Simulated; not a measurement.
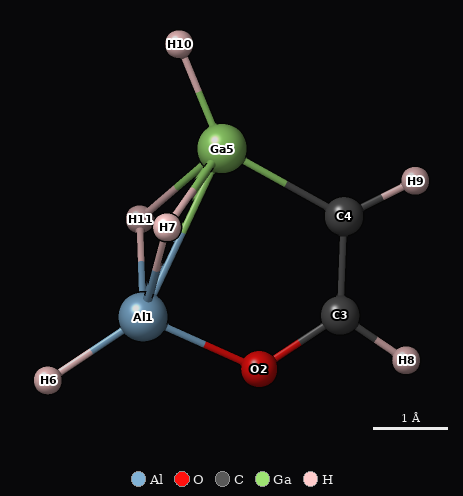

*The structure as given in the input (ball-and-stick view, seen at a tilt; atoms are numbered from 1 in the order of the input). Sticks mark near contacts.*

Nudged elastic band of C2H6AlGaO (part 1 of 2)

C2H6AlGaO, computed with RKS PBE0/def2-SVP.

The run did not end well. It belongs to a series of runs on one base structure; here: band between the two ends.

Input file:
```yaml
crystal:
  periodic: [false, false, false]
  atoms:
    - { symbol: Al, position_ang: [-1.092535, 1.049657, -0.55044] }
    - { symbol: O, position_ang: [-1.028403, 0.505917, 1.121747] }
    - { symbol: C, position_ang: [-0.121332, -0.361081, 1.565267] }
    - { symbol: C, position_ang: [0.849043, -0.92762, 0.809224] }
    - { symbol: Ga, position_ang: [0.906413, -0.428007, -1.051775] }
    - { symbol: H, position_ang: [-2.164353, 2.072671, -1.068071] }
    - { symbol: H, position_ang: [0.570019, 1.345857, -0.93244] }
    - { symbol: H, position_ang: [-0.23057, -0.586594, 2.636726] }
    - { symbol: H, position_ang: [1.535871, -1.626644, 1.292719] }
    - { symbol: H, position_ang: [1.699426, -0.69002, -2.352567] }
    - { symbol: H, position_ang: [-0.858179, -0.411237, -1.44989] }
basis:
  gaussian: { orbitals: def2-SVP }
hamiltonian:
  xc: pbe0
neb:
  order_check: false
  images: 5
  f_tol: 0.05
  max_iterations: 60
  final_atoms:
    - { symbol: Al, position_ang: [-0.62290149, 1.37985789, -0.71981899] }
    - { symbol: O, position_ang: [0.18209753, -0.11703894, -0.4398735] }
    - { symbol: C, position_ang: [0.46090296, -0.72527883, 0.73533453] }
    - { symbol: C, position_ang: [0.14778648, -0.27263551, 1.96458526] }
    - { symbol: Ga, position_ang: [-0.80301462, 1.36540229, 2.73438068] }
    - { symbol: H, position_ang: [-1.13258999, 2.1763578, 0.57998881] }
    - { symbol: H, position_ang: [-0.79835791, 1.85300742, -2.21087391] }
    - { symbol: H, position_ang: [0.99486547, -1.6727911, 0.56727347] }
    - { symbol: H, position_ang: [0.48882054, -0.95760973, 2.75774218] }
    - { symbol: H, position_ang: [0.5532402, -1.39382158, -2.62414726] }
    - { symbol: H, position_ang: [0.59455083, -1.69255072, -3.32409127] }
  initial_path:
    images:
      - { positions_ang: [[-1.092535, 1.049657, -0.55044], [-1.028403, 0.505917, 1.121747], [-0.121332, -0.361081, 1.565267], [0.849043, -0.92762, 0.809224], [0.906413, -0.428007, -1.051775], [-2.164353, 2.072671, -1.068071], [0.570019, 1.345857, -0.93244], [-0.23057, -0.586594, 2.636726], [1.535871, -1.626644, 1.292719], [1.699426, -0.69002, -2.352567], [-0.858179, -0.411237, -1.44989]] }
      - { positions_ang: [[-1.00157752, 1.11383834, -0.57837421], [-1.05286088, 0.30935302, 0.95060252], [-0.11617132, -0.47632674, 1.48579814], [0.97256486, -0.7338662, 0.96664395], [1.28562771, -0.02214959, -0.64228782], [-1.72726492, 2.32764262, -0.75338601], [0.1948121, 1.21670371, -1.34271312], [-0.27631238, -0.86847144, 2.45775172], [1.66034362, -1.38274794, 1.47925458], [1.55919619, -0.88830909, -2.19126467], [-1.43295746, -0.65276768, -1.81152507]] }
      - { positions_ang: [[-0.91062005, 1.17801968, -0.60630843], [-1.07731877, 0.11278904, 0.77945803], [-0.11101063, -0.59157248, 1.40632928], [1.09608673, -0.54011241, 1.1240639], [1.66484241, 0.38370782, -0.23280063], [-1.29017683, 2.58261423, -0.43870102], [-0.1803948, 1.08755042, -1.75298624], [-0.32205476, -1.15034889, 2.27877743], [1.78481624, -1.13885188, 1.66579015], [1.41896638, -1.08659817, -2.02996234], [-2.00773591, -0.89429836, -2.17316014]] }
      - { positions_ang: [[-0.81966257, 1.24220102, -0.63424264], [-1.10177665, -0.08377495, 0.60831355], [-0.10584995, -0.70681821, 1.32686042], [1.21960859, -0.34635861, 1.28148385], [2.04405712, 0.78956523, 0.17668655], [-0.85308875, 2.83758585, -0.12401603], [-0.5556017, 0.95839713, -2.16325935], [-0.36779713, -1.43222633, 2.09980315], [1.90928885, -0.89495582, 1.85232573], [1.27873656, -1.28488726, -1.86866001], [-2.58251437, -1.13582904, -2.53479521]] }
      - { positions_ang: [[-0.75407554, 1.28808665, -0.66276809], [-0.67381859, -0.09486294, 0.25891786], [0.08306769, -0.71297175, 1.12968512], [0.86233455, -0.32178425, 1.50918432], [1.09503321, 0.98151092, 1.02925126], [-0.94625583, 2.6171765, 0.11065225], [-0.63652043, 1.25660056, -2.17913087], [0.08642373, -1.51241458, 1.58895992], [1.43579942, -0.91584046, 2.15413121], [1.03690444, -1.3211987, -2.1204891], [-1.52349264, -1.32140293, -2.7978939]] }
      - { positions_ang: [[-0.68848852, 1.33397227, -0.69129354], [-0.24586053, -0.10595094, -0.09047782], [0.27198532, -0.71912529, 0.93250983], [0.50506052, -0.29720988, 1.73688479], [0.14600929, 1.1734566, 1.88181597], [-1.03942291, 2.39676715, 0.34532053], [-0.71743917, 1.55480399, -2.19500239], [0.5406446, -1.59260284, 1.07811669], [0.96230998, -0.9367251, 2.4559367], [0.79507232, -1.35751014, -2.37231818], [-0.4644709, -1.50697683, -3.06099259]] }
      - { positions_ang: [[-0.62290149, 1.37985789, -0.71981899], [0.18209753, -0.11703894, -0.4398735], [0.46090296, -0.72527883, 0.73533453], [0.14778648, -0.27263551, 1.96458526], [-0.80301462, 1.36540229, 2.73438068], [-1.13258999, 2.1763578, 0.57998881], [-0.79835791, 1.85300742, -2.21087391], [0.99486547, -1.6727911, 0.56727347], [0.48882054, -0.95760973, 2.75774218], [0.5532402, -1.39382158, -2.62414726], [0.59455083, -1.69255072, -3.32409127]] }
```

Run on 2 threads of AMD EPYC (Zen 3), 24 GiB of memory available, shared host.

Launched with:
```bash
dft run input.yaml --threads 2 --pin off --max-ram 3072MiB --backend cpu --events-out ev --progress --plain --runs-dir out
```

What the program printed:
```
Engine: dft, x86_64-unknown-linux-gnu
Functional definition: PBE0
  parameter a = 0.25
  parameter kappa = 0.804
  parameter beta = 0.06672455060314922
  exchange = (1 - a)*pbe_x(kappa = kappa, mu = beta*pi^2/3) + a*exact_x
  correlation = pbe_c(beta = beta)
1314 factors; integrals over basis functions are off by at most 3.7e-4 eV
mean field evaluation 1: about -63161.3014 eV, gradient 5.4e1 eV
mean field evaluation 2: about -63149.7468 eV, gradient 8.7e1 eV
mean field evaluation 4: about -63167.4261 eV, gradient 8.5e0 eV
mean field evaluation 8: about -63167.6126 eV, gradient 1.0e-1 eV
mean field evaluation 16: about -63167.6126 eV, gradient 5.8e-5 eV
mean field -63167.61260306 eV, -2321.3669466168 hartree, gradient 5.8e-5 eV, S^2 0.000000; 0 other end points of the search recorded, 0 dependent functions left out
the calculation of the forces begins
reference -63167.61263714 eV, -2321.3669478693 hartree; 35, 35 occupied and 87, 87 virtual orbitals, 1314 factors
1299 factors; integrals over basis functions are off by at most 6.7e-4 eV
mean field evaluation 32: about -63165.6941 eV, gradient 8.6e-6 eV
mean field -63165.69405882 eV, -2321.2964414164 hartree, gradient 8.6e-6 eV, S^2 0.000000; 0 other end points of the search recorded, 0 dependent functions left out
[... from here on the field's lines of each further geometry are left out, up to the last ...]
NEB iter   1: max|band force component| = 6.741e1 eV/Å  barrier→ = 27.7783 eV  barrier← = 25.8598 eV  Δτ_max = 0.2000 Å  (290 SCF iters)
NEB iter   2: max|band force component| = 1.567e1 eV/Å  barrier→ = 12.3338 eV  barrier← = 10.4153 eV  Δτ_max = 0.2000 Å  (207 SCF iters)
NEB iter   3: max|band force component| = 7.621e0 eV/Å  barrier→ = 8.8772 eV  barrier← = 6.9586 eV  Δτ_max = 0.2000 Å  (188 SCF iters)
NEB iter   4: max|band force component| = 3.615e0 eV/Å  barrier→ = 7.9222 eV  barrier← = 6.0037 eV  Δτ_max = 0.2000 Å  (171 SCF iters)
NEB iter   5: max|band force component| = 3.657e0 eV/Å  barrier→ = 7.2495 eV  barrier← = 5.3310 eV  Δτ_max = 0.1979 Å  (165 SCF iters)
NEB iter   6: max|band force component| = 4.148e0 eV/Å  barrier→ = 6.5496 eV  barrier← = 4.6310 eV  Δτ_max = 0.1995 Å  (161 SCF iters)
NEB iter   7: max|band force component| = 3.754e0 eV/Å  barrier→ = 6.2406 eV  barrier← = 4.3220 eV  Δτ_max = 0.2000 Å  (161 SCF iters)
NEB iter   8: max|band force component| = 1.423e0 eV/Å  barrier→ = 5.8385 eV  barrier← = 3.9200 eV  Δτ_max = 0.1986 Å  (159 SCF iters)
NEB iter   9: max|band force component| = 9.627e-1 eV/Å  barrier→ = 5.5466 eV  barrier← = 3.6280 eV  Δτ_max = 0.2000 Å  (160 SCF iters)
NEB iter  10: max|band force component| = 1.530e0 eV/Å  barrier→ = 5.6461 eV  barrier← = 3.7276 eV  Δτ_max = 0.1987 Å  (156 SCF iters)
NEB iter  11: max|band force component| = 2.102e0 eV/Å  barrier→ = 5.6023 eV  barrier← = 3.6837 eV  Δτ_max = 0.2000 Å  (159 SCF iters)
NEB iter  12: max|band force component| = 2.918e0 eV/Å  barrier→ = 5.3188 eV  barrier← = 3.4003 eV  Δτ_max = 0.1986 Å  (158 SCF iters)
NEB iter  13: max|band force component| = 3.958e0 eV/Å  barrier→ = 4.3360 eV  barrier← = 2.4174 eV  Δτ_max = 0.1852 Å  (157 SCF iters)
NEB iter  14: max|band force component| = 4.578e0 eV/Å  barrier→ = 3.7419 eV  barrier← = 1.8234 eV  Δτ_max = 0.2000 Å  (158 SCF iters)
NEB iter  15: max|band force component| = 4.500e0 eV/Å  barrier→ = 3.7470 eV  barrier← = 1.8285 eV  Δτ_max = 0.2000 Å  (156 SCF iters)
NEB iter  16: max|band force component| = 2.189e0 eV/Å  barrier→ = 3.9255 eV  barrier← = 2.0070 eV  Δτ_max = 0.2000 Å  (158 SCF iters)
NEB iter  17: max|band force component| = 3.541e0 eV/Å  barrier→ = 4.2834 eV  barrier← = 2.3649 eV  Δτ_max = 0.1007 Å  (158 SCF iters)
NEB iter  18: max|band force component| = 7.092e-1 eV/Å  barrier→ = 4.2097 eV  barrier← = 2.2911 eV  Δτ_max = 0.2000 Å  (157 SCF iters)
NEB iter  19: max|band force component| = 1.122e0 eV/Å  barrier→ = 3.8302 eV  barrier← = 1.9117 eV  Δτ_max = 0.1980 Å  (156 SCF iters)
NEB iter  20: max|band force component| = 1.751e0 eV/Å  barrier→ = 3.5250 eV  barrier← = 1.6065 eV  Δτ_max = 0.1018 Å  (156 SCF iters)
NEB iter  21: max|band force component| = 1.292e0 eV/Å  barrier→ = 3.2822 eV  barrier← = 1.3636 eV  Δτ_max = 0.2000 Å  (160 SCF iters)
NEB iter  22: max|band force component| = 8.951e-1 eV/Å  barrier→ = 2.9981 eV  barrier← = 1.0796 eV  Δτ_max = 0.1966 Å  (156 SCF iters)
NEB iter  23: max|band force component| = 1.233e0 eV/Å  barrier→ = 2.9196 eV  barrier← = 1.0010 eV  Δτ_max = 0.1040 Å  (153 SCF iters)
NEB iter  24: max|band force component| = 1.390e0 eV/Å  barrier→ = 2.9146 eV  barrier← = 0.9961 eV  Δτ_max = 0.1040 Å  (151 SCF iters)
NEB iter  25: max|band force component| = 1.477e0 eV/Å  barrier→ = 3.0277 eV  barrier← = 1.1091 eV  Δτ_max = 0.1917 Å  (157 SCF iters)
NEB iter  26: max|band force component| = 1.506e0 eV/Å  barrier→ = 3.0468 eV  barrier← = 1.1283 eV  Δτ_max = 0.2000 Å  (152 SCF iters)
NEB iter  27: max|band force component| = 1.785e0 eV/Å  barrier→ = 2.9449 eV  barrier← = 1.0264 eV  Δτ_max = 0.1002 Å  (162 SCF iters)
NEB iter  28: max|band force component| = 1.516e0 eV/Å  barrier→ = 2.6178 eV  barrier← = 0.6993 eV  Δτ_max = 0.1016 Å  (158 SCF iters)
NEB iter  29: max|band force component| = 1.509e0 eV/Å  barrier→ = 2.3445 eV  barrier← = 0.4259 eV  Δτ_max = 0.2000 Å  (157 SCF iters)
NEB iter  30: max|band force component| = 1.091e0 eV/Å  barrier→ = 2.1573 eV  barrier← = 0.2388 eV  Δτ_max = 0.1996 Å  (154 SCF iters)
NEB iter  31: max|band force component| = 1.052e0 eV/Å  barrier→ = 2.1751 eV  barrier← = 0.2565 eV  Δτ_max = 0.2000 Å  (153 SCF iters)
NEB iter  32: max|band force component| = 8.324e-1 eV/Å  barrier→ = 2.1565 eV  barrier← = 0.2379 eV  Δτ_max = 0.1978 Å  (152 SCF iters)
NEB iter  33: max|band force component| = 9.465e-1 eV/Å  barrier→ = 2.1036 eV  barrier← = 0.1851 eV  Δτ_max = 0.1006 Å  (155 SCF iters)
NEB iter  34: max|band force component| = 7.489e-1 eV/Å  barrier→ = 2.0997 eV  barrier← = 0.1811 eV  Δτ_max = 0.1021 Å  (152 SCF iters)
NEB iter  35: max|band force component| = 1.278e0 eV/Å  barrier→ = 2.0688 eV  barrier← = 0.1503 eV  Δτ_max = 0.0500 Å  (154 SCF iters)
NEB iter  36: max|band force component| = 9.802e-1 eV/Å  barrier→ = 2.0668 eV  barrier← = 0.1482 eV  Δτ_max = 0.1009 Å  (156 SCF iters)
NEB iter  37: max|band force component| = 5.939e-1 eV/Å  barrier→ = 2.0572 eV  barrier← = 0.1386 eV  Δτ_max = 0.2000 Å  (154 SCF iters)
NEB iter  38: max|band force component| = 6.664e-1 eV/Å  barrier→ = 2.0198 eV  barrier← = 0.1012 eV  Δτ_max = 0.1007 Å  (155 SCF iters)
NEB iter  39: max|band force component| = 6.196e-1 eV/Å  barrier→ = 2.0138 eV  barrier← = 0.0953 eV  Δτ_max = 0.1009 Å  (153 SCF iters)
NEB iter  40: max|band force component| = 4.132e-1 eV/Å  barrier→ = 1.9934 eV  barrier← = 0.0749 eV  CI = image 3  Δτ_max = 0.1008 Å  (158 SCF iters)
NEB iter  41: max|band force component| = 3.540e-1 eV/Å  barrier→ = 1.9989 eV  barrier← = 0.0804 eV  CI = image 3  Δτ_max = 0.1005 Å  (153 SCF iters)
NEB iter  42: max|band force component| = 3.966e-1 eV/Å  barrier→ = 1.9701 eV  barrier← = 0.0516 eV  CI = image 3  Δτ_max = 0.0502 Å  (154 SCF iters)
NEB iter  43: max|band force component| = 2.235e-1 eV/Å  barrier→ = 1.9718 eV  barrier← = 0.0533 eV  CI = image 3  Δτ_max = 0.0987 Å  (145 SCF iters)
NEB iter  44: max|band force component| = 1.986e-1 eV/Å  barrier→ = 1.9764 eV  barrier← = 0.0579 eV  CI = image 3  Δτ_max = 0.0988 Å  (155 SCF iters)
NEB iter  45: max|band force component| = 4.833e-1 eV/Å  barrier→ = 1.9809 eV  barrier← = 0.0624 eV  CI = image 3  Δτ_max = 0.0500 Å  (156 SCF iters)
NEB iter  46: max|band force component| = 2.620e-1 eV/Å  barrier→ = 1.9829 eV  barrier← = 0.0644 eV  CI = image 3  Δτ_max = 0.0502 Å  (156 SCF iters)
NEB iter  47: max|band force component| = 2.318e-1 eV/Å  barrier→ = 1.9861 eV  barrier← = 0.0676 eV  CI = image 3  Δτ_max = 0.0502 Å  (152 SCF iters)
NEB iter  48: max|band force component| = 2.413e-1 eV/Å  barrier→ = 1.9895 eV  barrier← = 0.0710 eV  CI = image 3  Δτ_max = 0.0999 Å  (155 SCF iters)
NEB iter  49: max|band force component| = 2.980e-1 eV/Å  barrier→ = 1.9970 eV  barrier← = 0.0784 eV  CI = image 3  Δτ_max = 0.0988 Å  (156 SCF iters)
NEB iter  50: max|band force component| = 3.111e-1 eV/Å  barrier→ = 2.0031 eV  barrier← = 0.0845 eV  CI = image 3  Δτ_max = 0.2000 Å  (151 SCF iters)
NEB iter  51: max|band force component| = 4.177e-1 eV/Å  barrier→ = 2.0137 eV  barrier← = 0.0951 eV  CI = image 3  Δτ_max = 0.1001 Å  (154 SCF iters)
NEB iter  52: max|band force component| = 4.912e-1 eV/Å  barrier→ = 2.0187 eV  barrier← = 0.1002 eV  CI = image 3  Δτ_max = 0.0500 Å  (157 SCF iters)
NEB iter  53: max|band force component| = 5.720e-1 eV/Å  barrier→ = 2.0207 eV  barrier← = 0.1021 eV  CI = image 3  Δτ_max = 0.1006 Å  (157 SCF iters)
NEB iter  54: max|band force component| = 1.632e0 eV/Å  barrier→ = 2.0832 eV  barrier← = 0.1647 eV  CI = image 2  Δτ_max = 0.2000 Å  (155 SCF iters)
NEB iter  55: max|band force component| = 1.419e0 eV/Å  barrier→ = 2.2513 eV  barrier← = 0.3328 eV  CI = image 2  Δτ_max = 0.2000 Å  (155 SCF iters)
NEB iter  56: max|band force component| = 1.289e0 eV/Å  barrier→ = 2.3193 eV  barrier← = 0.4008 eV  CI = image 2  Δτ_max = 0.2000 Å  (156 SCF iters)
NEB iter  57: max|band force component| = 1.700e0 eV/Å  barrier→ = 2.6369 eV  barrier← = 0.7184 eV  CI = image 2  Δτ_max = 0.2000 Å  (155 SCF iters)
NEB iter  58: max|band force component| = 2.256e0 eV/Å  barrier→ = 3.1387 eV  barrier← = 1.2202 eV  CI = image 2  Δτ_max = 0.2000 Å  (156 SCF iters)
NEB iter  59: max|band force component| = 3.188e0 eV/Å  barrier→ = 3.5947 eV  barrier← = 1.6762 eV  CI = image 2  Δτ_max = 0.1999 Å  (156 SCF iters)
the calculation of the forces begins
reference -63165.72835325 eV, -2321.2977017136 hartree; 35, 35 occupied and 87, 87 virtual orbitals, 1310 factors
these checks for a lower state are left out or cut short: starts, cluster_reference, orbital_swaps, neighbouring_geometries, increment
1300 factors; integrals over basis functions are off by at most 6.4e-4 eV
mean field evaluation 2208: about -63165.7223 eV, gradient 1.6e-4 eV
mean field -63165.72232553 eV, -2321.2974801989 hartree, gradient 9.0e-6 eV, S^2 0.000000; 0 other end points of the search recorded, 0 dependent functions left out
the calculation of the forces begins
reference -63165.72235950 eV, -2321.2974814474 hartree; 35, 35 occupied and 87, 87 virtual orbitals, 1300 factors
NEB iter  60: max|band force component| = 2.436e0 eV/Å  barrier→ = 3.5717 eV  barrier← = 1.6532 eV  CI = image 2  Δτ_max = 0.2000 Å  (155 SCF iters)
```

Run time: the PBE0/def2-SVP path search behind this (11 atoms in its input) lasted 18 min of wall time on 2 threads of AMD EPYC 7B13 (Zen 3). The machine was shared, so the time is rough. The program was a development build.
